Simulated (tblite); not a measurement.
## Geometry relaxation of C5H10O2Si (part 1 of 3)

System: C5H10O2Si.
Method: GFN2-xTB geometry optimisation, gas phase (tblite 0.8.0).

It belongs to a series of runs on one base structure; here: terminal C group replaced by H.

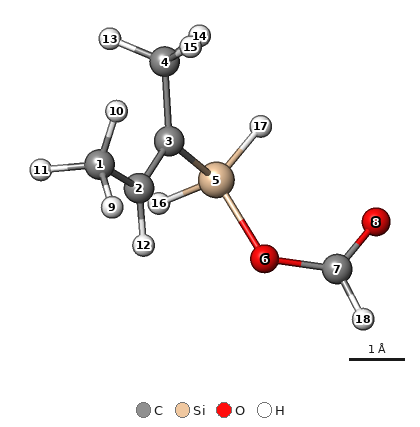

The structure as given in the input (ball-and-stick view, seen at a tilt; atoms are numbered from 1 in the order of the input). Bond lengths as drawn: C–C 1.33 to 1.50 Å, C–H 1.07 to 1.12 Å, C–O 1.26 to 1.37 Å, C–Si 1.85 Å, H–Si 1.45 to 1.47 Å and O–Si 1.73 Å.

**Input file**
```
{"job": {"kind": "relax", "xc": "GFN2-xTB", "basis": "xTB"}, "charge": 0, "multiplicity": 1}
C      2.475900     1.033500    -0.076800
C      1.040100     0.759400    -0.404700
C      0.455000    -0.402000    -0.139900
C      1.213200    -1.504200     0.492800
Si    -1.330300    -0.564100    -0.603900
O     -2.237600     0.882000    -0.301700
C     -3.393200     0.928000     0.439500
O     -3.912600    -0.083700     0.977000
H      2.513100     2.115500     0.224600
H      2.862400     0.414500     0.731100
H      3.025300     0.960300    -1.031300
H      0.460500     1.538200    -0.860000
H      1.971200    -1.956000    -0.152200
H      0.455300    -2.306000     0.701500
H      1.607000    -1.197900     1.491500
H     -1.364700    -0.730900    -2.062800
H     -1.957100    -1.741600    -0.024000
H     -3.892400     1.861400     0.587600
```

The first line tells a small driver script what to run in tblite; the rest is the geometry in Å.

Run as:
```bash
OMP_NUM_THREADS=1 python <driver script> task.json out
```

**Output**
```
step      E/eV     max force
  0    -698.25679    4.690
  1    -698.49945    4.954
  2    -698.66497    1.259
  3    -698.71954    0.751
  4    -698.81101    0.681
  5    -698.83748    0.556
  6    -698.86051    0.277
  7    -698.87259    0.251
  8    -698.88821    0.367
  9    -698.89832    0.294
 10    -698.90411    0.145
 11    -698.90680    0.151
 12    -698.90878    0.105
 13    -698.91032    0.101
 14    -698.91165    0.092
 15    -698.91298    0.114
 16    -698.91442    0.125
 17    -698.91574    0.092
 18    -698.91677    0.086
 19    -698.91756    0.082
 20    -698.91831    0.088
 21    -698.91903    0.064
 22    -698.91961    0.047
 23    -698.92004    0.045
 24    -698.92041    0.051
 25    -698.92076    0.045
 26    -698.92103    0.031
 27    -698.92125    0.034
 28    -698.92148    0.048
 29    -698.92185    0.061
 30    -698.92242    0.058
 31    -698.92312    0.070
 32    -698.92378    0.066
 33    -698.92440    0.066
 34    -698.92515    0.079
 35    -698.92616    0.088
 36    -698.92736    0.103
 37    -698.92849    0.087
 38    -698.92944    0.080
 39    -698.93036    0.078
 40    -698.93146    0.072
 41    -698.93264    0.076
 42    -698.93362    0.065
 43    -698.93413    0.151
 44    -698.93477    0.097
 45    -698.93533    0.065
 46    -698.93667    0.061
 47    -698.93720    0.067
 48    -698.93809    0.055
 49    -698.93854    0.049
 50    -698.93896    0.045
 51    -698.93940    0.060
 52    -698.94013    0.076
 53    -698.94112    0.087
 54    -698.94229    0.106
 55    -698.94344    0.103
 56    -698.94449    0.089
 57    -698.94547    0.134
 58    -698.94630    0.072
 59    -698.94722    0.184
 60    -698.94810    0.109
 61    -698.94968    0.076
 62    -698.95054    0.110
 63    -698.95246    0.169
 64    -698.95390    0.152
 65    -698.95554    0.102
 66    -698.95724    0.094
 67    -698.95972    0.137
 68    -698.96342    0.185
 69    -698.96812    0.206
 70    -698.97212    0.272
 71    -698.97798    0.296
 72    -698.98535    0.278
 73    -698.99194    0.194
 74    -698.99722    0.166
 75    -699.00067    0.209
 76    -699.00286    0.442
 77    -699.00632    0.218
 78    -699.00971    0.140
 79    -699.01371    0.185
 80    -699.01646    0.132
 81    -699.01873    0.131
 82    -699.02087    0.123
 83    -699.02309    0.099
 84    -699.02484    0.095
 85    -699.02605    0.080
 86    -699.02711    0.060
 87    -699.02812    0.070
 88    -699.02936    0.087
 89    -699.03042    0.065
 90    -699.03148    0.064
 91    -699.03227    0.066
 92    -699.03289    0.060
 93    -699.03351    0.070
 94    -699.03424    0.081
 95    -699.03501    0.081
 96    -699.03573    0.063
 97    -699.03632    0.055
 98    -699.03670    0.040
 99    -699.03689    0.022
100    -699.03699    0.022
101    -699.03706    0.020
102    -699.03713    0.025
103    -699.03721    0.026
104    -699.03730    0.023
105    -699.03738    0.020
106    -699.03744    0.015
107    -699.03747    0.022
108    -699.03750    0.018
109    -699.03753    0.016
110    -699.03756    0.014
111    -699.03759    0.013
112    -699.03763    0.014
113    -699.03766    0.012
114    -699.03769    0.014
115    -699.03772    0.013
116    -699.03775    0.013
117    -699.03780    0.014
118    -699.03786    0.019
119    -699.03794    0.022
120    -699.03805    0.030
121    -699.03816    0.029
122    -699.03828    0.020
123    -699.03839    0.018
124    -699.03847    0.017
125    -699.03853    0.014
126    -699.03858    0.014
127    -699.03863    0.015
128    -699.03869    0.021
129    -699.03876    0.028
130    -699.03887    0.034
131    -699.03901    0.036
132    -699.03922    0.043
133    -699.03944    0.040
134    -699.03962    0.021
135    -699.03970    0.024
136    -699.03977    0.035
137    -699.03981    0.026
138    -699.03984    0.028
139    -699.03986    0.007
```

**Trajectory as extended XYZ (Å, eV, eV/Å), 27 of the 140 frames kept, from step=0 to step=139**
```
18
Properties=species:S:1:pos:R:3:forces:R:3 step=0 energy=-698.25679
C     2.4759    1.0335   -0.0768   -0.4300   1.6730  -0.4890
C     1.0401    0.7594   -0.4047    0.6000  -0.1660   0.4280
C     0.4550   -0.4020   -0.1399    0.0850   0.6980   0.0470
C     1.2132   -1.5042    0.4928   -1.0520  -1.4280   1.1480
Si   -1.3303   -0.5641   -0.6039   -1.1950   0.0040  -0.3780
O    -2.2376    0.8820   -0.3017   -1.7360  -0.4380   1.3170
C    -3.3932    0.9280    0.4395    0.3760  -4.6220   0.7040
O    -3.9126   -0.0837    0.9770    1.8810   3.1650  -1.8600
H     2.5131    2.1155    0.2246    0.2980  -0.8860  -0.1140
H     2.8624    0.4145    0.7311    0.0420   0.0700  -0.4630
H     3.0253    0.9603   -1.0313    0.1870  -0.1890   0.6600
H     0.4605    1.5382   -0.8600    0.0660   0.3390  -0.1160
H     1.9712   -1.9560   -0.1522    0.0180   0.3890   0.2610
H     0.4553   -2.3060    0.7015    0.8310   0.3530  -0.0490
H     1.6070   -1.1979    1.4915    0.0380  -0.2740  -0.8900
H    -1.3647   -0.7309   -2.0628   -0.2220   0.2490  -0.0250
H    -1.9571   -1.7416   -0.0240   -0.0560   0.0970   0.1990
H    -3.8924    1.8614    0.5876    0.2690   0.9660  -0.3800
18
Properties=species:S:1:pos:R:3:forces:R:3 step=5 energy=-698.83748
C     2.4648    1.0885   -0.0950    0.0060   0.0830  -0.0200
C     1.0441    0.7729   -0.3843   -0.2520  -0.3100   0.0800
C     0.4225   -0.3804   -0.1148   -0.0080   0.3640  -0.0400
C     1.1564   -1.5341    0.5131   -0.1590  -0.0240   0.0950
Si   -1.3904   -0.5636   -0.6228    0.2600  -0.3020  -0.0050
O    -2.2747    0.8225   -0.2596    0.0980   0.0840  -0.0920
C    -3.3818    0.8607    0.4499    0.4370  -0.1250  -0.2700
O    -3.8841   -0.0897    0.9571   -0.4260  -0.1890   0.3030
H     2.5526    2.1190    0.2329    0.1030   0.1210  -0.0320
H     2.8624    0.4399    0.6680    0.1380  -0.1630   0.2460
H     3.0630    0.9491   -0.9893    0.1250   0.0810  -0.1680
H     0.4820    1.5591   -0.8614   -0.0620   0.1570  -0.0280
H     1.9570   -1.9132   -0.1177   -0.0590   0.0570  -0.1970
H     0.4704   -2.3496    0.7210    0.0370  -0.0330   0.0200
H     1.6214   -1.2234    1.4447   -0.0340   0.0070   0.1600
H    -1.4047   -0.6944   -2.0789   -0.2600   0.1810  -0.0610
H    -1.9712   -1.7376    0.0038   -0.0750  -0.0230   0.0820
H    -3.7986    1.8807    0.5216    0.1300   0.0330  -0.0720
18
Properties=species:S:1:pos:R:3:forces:R:3 step=11 energy=-698.90680
C     2.4758    1.0938   -0.0919   -0.0460   0.0270  -0.0060
C     1.0407    0.7851   -0.3745   -0.0060  -0.0350   0.0390
C     0.4128   -0.3605   -0.0947   -0.0380  -0.0170  -0.0480
C     1.1389   -1.5274    0.5278   -0.0100   0.0430  -0.0170
Si   -1.3767   -0.6154   -0.6372    0.0200  -0.0480   0.0110
O    -2.2494    0.7685   -0.2665   -0.0150  -0.0140   0.0290
C    -3.3515    0.8276    0.4361    0.0320   0.0360  -0.0160
O    -3.9122   -0.0801    0.9694    0.0050  -0.0870   0.0000
H     2.5824    2.1297    0.2228    0.0020   0.0200   0.0380
H     2.8794    0.4416    0.6772    0.0200   0.0200  -0.0050
H     3.0760    0.9684   -0.9945   -0.0440  -0.0410  -0.0150
H     0.4826    1.5818   -0.8547    0.0530  -0.0450   0.0560
H     1.9186   -1.8793   -0.1453    0.0470  -0.0020   0.0010
H     0.4726   -2.3627    0.7295   -0.0350   0.0930  -0.0280
H     1.6073   -1.2334    1.4654    0.0210  -0.0080   0.0160
H    -1.4857   -0.6433   -2.0965   -0.0740  -0.0280   0.0080
H    -1.9928   -1.7512    0.0317    0.0490  -0.0620  -0.0370
H    -3.7276    1.8630    0.4842    0.0180   0.1480  -0.0240
18
Properties=species:S:1:pos:R:3:forces:R:3 step=16 energy=-698.91442
C     2.4738    1.0970   -0.0870    0.0040  -0.0230   0.0130
C     1.0393    0.7835   -0.3639    0.0090   0.0640  -0.0040
C     0.4107   -0.3636   -0.1002    0.0280   0.0320   0.0110
C     1.1418   -1.5211    0.5264   -0.0020  -0.0160  -0.0140
Si   -1.3773   -0.6310   -0.6395   -0.0410   0.0540   0.0080
O    -2.2428    0.7588   -0.2623    0.0410  -0.0290   0.0060
C    -3.3462    0.8310    0.4349   -0.0170   0.0130   0.0150
O    -3.9126   -0.0776    0.9644    0.0120   0.1180  -0.0400
H     2.5841    2.1339    0.2287   -0.0100  -0.0360  -0.0230
H     2.8884    0.4473    0.6793    0.0010   0.0150  -0.0130
H     3.0602    0.9620   -0.9990   -0.0300   0.0160   0.0420
H     0.4889    1.5818   -0.8424   -0.0400   0.0380  -0.0050
H     1.9230   -1.8743   -0.1461    0.0060  -0.0190   0.0330
H     0.4613   -2.3418    0.7227   -0.0010  -0.0810   0.0120
H     1.6081   -1.2341    1.4683   -0.0020   0.0210  -0.0310
H    -1.5213   -0.6471   -2.0958   -0.0270  -0.0460  -0.0030
H    -1.9796   -1.7777    0.0244    0.0420  -0.0380  -0.0240
H    -3.7085    1.8794    0.4754    0.0260  -0.0820   0.0170
18
Properties=species:S:1:pos:R:3:forces:R:3 step=21 energy=-698.91903
C     2.4693    1.0977   -0.0812    0.0000   0.0230  -0.0070
C     1.0340    0.7929   -0.3561   -0.0270  -0.0370   0.0000
C     0.4100   -0.3597   -0.1036   -0.0110  -0.0400  -0.0050
C     1.1390   -1.5211    0.5224    0.0110  -0.0110   0.0090
Si   -1.3782   -0.6367   -0.6408    0.0220  -0.0360  -0.0290
O    -2.2292    0.7524   -0.2554   -0.0030   0.0310   0.0160
C    -3.3367    0.8393    0.4322    0.0080   0.0090   0.0000
O    -3.9195   -0.0594    0.9576   -0.0280  -0.0330   0.0090
H     2.5843    2.1333    0.2291    0.0080   0.0440   0.0130
H     2.8941    0.4512    0.6809   -0.0390  -0.0220   0.0150
H     3.0457    0.9609   -0.9963    0.0330   0.0050  -0.0300
H     0.4829    1.5934   -0.8325   -0.0110   0.0070   0.0240
H     1.9278   -1.8782   -0.1388   -0.0220  -0.0030  -0.0270
H     0.4594   -2.3457    0.7200    0.0440   0.0120  -0.0020
H     1.6065   -1.2286    1.4618   -0.0300   0.0070   0.0100
H    -1.5546   -0.6659   -2.0941    0.0090  -0.0250   0.0010
H    -1.9547   -1.8055    0.0102    0.0150   0.0070   0.0060
H    -3.6887    1.8862    0.4730    0.0200   0.0610  -0.0030
18
Properties=species:S:1:pos:R:3:forces:R:3 step=27 energy=-698.92125
C     2.4655    1.1027   -0.0808   -0.0210  -0.0080   0.0020
C     1.0292    0.7926   -0.3537   -0.0060   0.0000  -0.0050
C     0.4096   -0.3646   -0.1083   -0.0050   0.0090  -0.0050
C     1.1415   -1.5233    0.5199   -0.0100   0.0080  -0.0150
Si   -1.3785   -0.6432   -0.6455    0.0210  -0.0190   0.0100
O    -2.2201    0.7499   -0.2476    0.0040  -0.0190  -0.0100
C    -3.3317    0.8469    0.4328    0.0150   0.0040  -0.0100
O    -3.9286   -0.0474    0.9505   -0.0130   0.0080  -0.0090
H     2.5841    2.1392    0.2309   -0.0200  -0.0190  -0.0020
H     2.8818    0.4512    0.6823    0.0050   0.0090   0.0040
H     3.0445    0.9642   -0.9960   -0.0040   0.0050   0.0180
H     0.4734    1.5974   -0.8175   -0.0160  -0.0140   0.0000
H     1.9276   -1.8802   -0.1442    0.0210   0.0120   0.0130
H     0.4684   -2.3517    0.7199   -0.0030   0.0040  -0.0080
H     1.5992   -1.2233    1.4618    0.0210  -0.0150  -0.0220
H    -1.5679   -0.6852   -2.0970    0.0120   0.0010   0.0100
H    -1.9382   -1.8190    0.0076   -0.0140   0.0150   0.0180
H    -3.6684    1.9001    0.4732    0.0110   0.0200   0.0140
18
Properties=species:S:1:pos:R:3:forces:R:3 step=32 energy=-698.92378
C     2.4508    1.1055   -0.0783    0.0090   0.0080   0.0170
C     1.0185    0.7897   -0.3562   -0.0290   0.0100   0.0210
C     0.4093   -0.3733   -0.1174   -0.0020  -0.0170   0.0250
C     1.1481   -1.5266    0.5078    0.0380  -0.0100   0.0150
Si   -1.3769   -0.6610   -0.6457   -0.0320  -0.0010   0.0080
O    -2.2066    0.7377   -0.2458   -0.0150   0.0060  -0.0070
C    -3.3190    0.8610    0.4289   -0.0190   0.0070   0.0030
O    -3.9511   -0.0190    0.9297    0.0220   0.0020  -0.0290
H     2.5647    2.1404    0.2351   -0.0220   0.0350   0.0130
H     2.8622    0.4559    0.6884    0.0200  -0.0040   0.0170
H     3.0421    0.9712   -0.9853   -0.0180  -0.0140  -0.0170
H     0.4447    1.5925   -0.7984    0.0190   0.0330  -0.0540
H     1.9447   -1.8715   -0.1496   -0.0230  -0.0410  -0.0220
H     0.4770   -2.3560    0.7114    0.0420  -0.0200  -0.0460
H     1.6056   -1.2256    1.4490    0.0030   0.0120   0.0220
H    -1.5683   -0.7120   -2.0969    0.0000  -0.0050   0.0230
H    -1.9324   -1.8272    0.0265   -0.0280  -0.0010   0.0110
H    -3.6224    1.9247    0.4851    0.0330   0.0010  -0.0020
18
Properties=species:S:1:pos:R:3:forces:R:3 step=37 energy=-698.92849
C     2.4245    1.1145   -0.0662   -0.0240   0.0200   0.0020
C     0.9932    0.7893   -0.3506    0.0390  -0.0280   0.0040
C     0.4068   -0.3884   -0.1221    0.0000   0.0090   0.0000
C     1.1707   -1.5339    0.4914   -0.0370  -0.0030  -0.0270
Si   -1.3831   -0.6920   -0.6357    0.0320   0.0030   0.0210
O    -2.1897    0.7216   -0.2508    0.0200   0.0380  -0.0150
C    -3.2991    0.8871    0.4186    0.0140  -0.0170  -0.0060
O    -3.9835    0.0271    0.8839    0.0010   0.0430  -0.0170
H     2.5214    2.1524    0.2464    0.0260  -0.0020  -0.0060
H     2.8389    0.4682    0.7042   -0.0230   0.0450  -0.0100
H     3.0238    0.9783   -0.9692   -0.0490   0.0240   0.0150
H     0.4114    1.5909   -0.7918    0.0610  -0.0600   0.0180
H     1.9669   -1.8734   -0.1702    0.0070   0.0540  -0.0100
H     0.5115   -2.3759    0.6773    0.0150  -0.0270   0.0400
H     1.6209   -1.2290    1.4363   -0.0100  -0.0510  -0.0310
H    -1.5679   -0.7578   -2.0861   -0.0230  -0.0310   0.0150
H    -1.9428   -1.8390    0.0665   -0.0230   0.0030  -0.0060
H    -3.5328    1.9664    0.5064   -0.0280  -0.0240   0.0120
18
Properties=species:S:1:pos:R:3:forces:R:3 step=43 energy=-698.93413
C     2.3836    1.1366   -0.0442    0.0070  -0.0130  -0.0070
C     0.9647    0.7761   -0.3372    0.0080   0.0190   0.0150
C     0.4026   -0.4168   -0.1267    0.0100   0.0330   0.0040
C     1.1951   -1.5543    0.4593    0.0100  -0.0050   0.0160
Si   -1.3882   -0.7357   -0.6163   -0.0310   0.0350   0.0110
O    -2.1532    0.7087   -0.2590   -0.0270   0.0170   0.0490
C    -3.2609    0.9311    0.3971   -0.0620  -0.0430   0.0260
O    -4.0289    0.1110    0.8042    0.1140   0.0750  -0.0640
H     2.4665    2.1787    0.2608   -0.0230  -0.0340  -0.0210
H     2.7997    0.5030    0.7342    0.0430   0.0230  -0.0020
H     2.9811    1.0028   -0.9475    0.0330   0.0140   0.0240
H     0.3769    1.5709   -0.7768   -0.0480  -0.0250   0.0140
H     2.0013   -1.8477   -0.2106    0.0040  -0.0040  -0.0300
H     0.5681   -2.4210    0.6410   -0.0220  -0.0260  -0.0360
H     1.6409   -1.2574    1.4063    0.0360  -0.0060   0.0510
H    -1.5848   -0.8480   -2.0600   -0.0320  -0.0360  -0.0300
H    -1.9650   -1.8522    0.1215   -0.0060   0.0200   0.0080
H    -3.4084    2.0206    0.5423   -0.0140  -0.0430  -0.0280
18
Properties=species:S:1:pos:R:3:forces:R:3 step=48 energy=-698.93809
C     2.3760    1.1415   -0.0386    0.0100   0.0220  -0.0010
C     0.9595    0.7700   -0.3284   -0.0050  -0.0230  -0.0090
C     0.4017   -0.4247   -0.1182   -0.0030  -0.0250   0.0190
C     1.2040   -1.5642    0.4539    0.0050  -0.0050  -0.0140
Si   -1.3932   -0.7371   -0.6083    0.0100  -0.0150   0.0010
O    -2.1372    0.7205   -0.2547    0.0180   0.0000  -0.0040
C    -3.2519    0.9459    0.3877    0.0030  -0.0140  -0.0130
O    -4.0298    0.1264    0.7722    0.0090   0.0150  -0.0100
H     2.4447    2.1849    0.2585   -0.0150   0.0480   0.0110
H     2.8066    0.5245    0.7454   -0.0090  -0.0180  -0.0100
H     2.9800    1.0165   -0.9380    0.0140  -0.0230  -0.0150
H     0.3580    1.5528   -0.7707    0.0080   0.0300   0.0320
H     2.0079   -1.8331   -0.2310   -0.0100  -0.0280   0.0220
H     0.5836   -2.4413    0.6185    0.0220   0.0300  -0.0260
H     1.6567   -1.2819    1.4050   -0.0270  -0.0160  -0.0340
H    -1.6016   -0.8895   -2.0512   -0.0120   0.0160   0.0510
H    -1.9831   -1.8389    0.1421    0.0060   0.0250   0.0200
H    -3.3907    2.0339    0.5441   -0.0240  -0.0190  -0.0210
18
Properties=species:S:1:pos:R:3:forces:R:3 step=53 energy=-698.94112
C     2.3664    1.1549   -0.0338   -0.0170  -0.0330  -0.0020
C     0.9533    0.7629   -0.3215   -0.0020   0.0440   0.0260
C     0.4031   -0.4356   -0.1110    0.0450   0.0200  -0.0680
C     1.2164   -1.5763    0.4379   -0.0010  -0.0230  -0.0170
Si   -1.3936   -0.7469   -0.5909    0.0140   0.0120   0.0310
O    -2.1127    0.7261   -0.2523   -0.0280   0.0230   0.0180
C    -3.2371    0.9599    0.3693   -0.0400  -0.0160   0.0100
O    -4.0339    0.1481    0.7321    0.0340   0.0030  -0.0270
H     2.4126    2.2034    0.2597    0.0400  -0.0710  -0.0300
H     2.8020    0.5415    0.7512   -0.0190   0.0250   0.0220
H     2.9780    1.0226   -0.9287   -0.0320   0.0480   0.0040
H     0.3405    1.5480   -0.7446    0.0010   0.0070   0.0160
H     2.0210   -1.8346   -0.2482    0.0320   0.0140  -0.0160
H     0.6039   -2.4590    0.5830   -0.0450  -0.0460   0.0140
H     1.6639   -1.3090    1.3939    0.0060   0.0020   0.0090
H    -1.6246   -0.9251   -2.0245    0.0050   0.0080  -0.0080
H    -1.9984   -1.8215    0.1814    0.0030  -0.0230   0.0550
H    -3.3696    2.0468    0.5355    0.0020   0.0060  -0.0370
18
Properties=species:S:1:pos:R:3:forces:R:3 step=59 energy=-698.94722
C     2.3448    1.1706   -0.0221    0.0310   0.0310   0.0160
C     0.9376    0.7580   -0.2958    0.0310   0.0080  -0.0230
C     0.4178   -0.4600   -0.1249   -0.0640   0.0210   0.0560
C     1.2399   -1.6090    0.3939   -0.0120   0.0170  -0.0020
Si   -1.3944   -0.7630   -0.5426   -0.0370   0.0050   0.0180
O    -2.0659    0.7433   -0.2365    0.0340  -0.0500   0.0020
C    -3.2161    0.9893    0.3283    0.0820   0.0900  -0.0730
O    -4.0380    0.1851    0.6407   -0.1430  -0.1030   0.0540
H     2.3763    2.2213    0.2530    0.0200   0.0510   0.0460
H     2.7876    0.5822    0.7767    0.0300  -0.0420  -0.0070
H     2.9590    1.0525   -0.9159   -0.0180  -0.0690  -0.0050
H     0.3027    1.5471   -0.6752   -0.0200  -0.0220  -0.0120
H     2.0590   -1.8351   -0.2849    0.0300  -0.0070  -0.0550
H     0.6317   -2.5009    0.5093    0.0050  -0.0140  -0.0320
H     1.6732   -1.3680    1.3638    0.0020   0.0270   0.0100
H    -1.6743   -0.9935   -1.9598    0.0150  -0.0100  -0.0160
H    -2.0120   -1.7900    0.2888    0.0500   0.0250   0.0260
H    -3.3377    2.0763    0.4916   -0.0360   0.0410  -0.0030
```

The GFN2-xTB geometry optimisation behind this (18 atoms in its input) took 0.93 s of wall time on one thread of Arm Neoverse V2, with a peak memory of 0.18 GiB. The host was shared, so the time is rough.
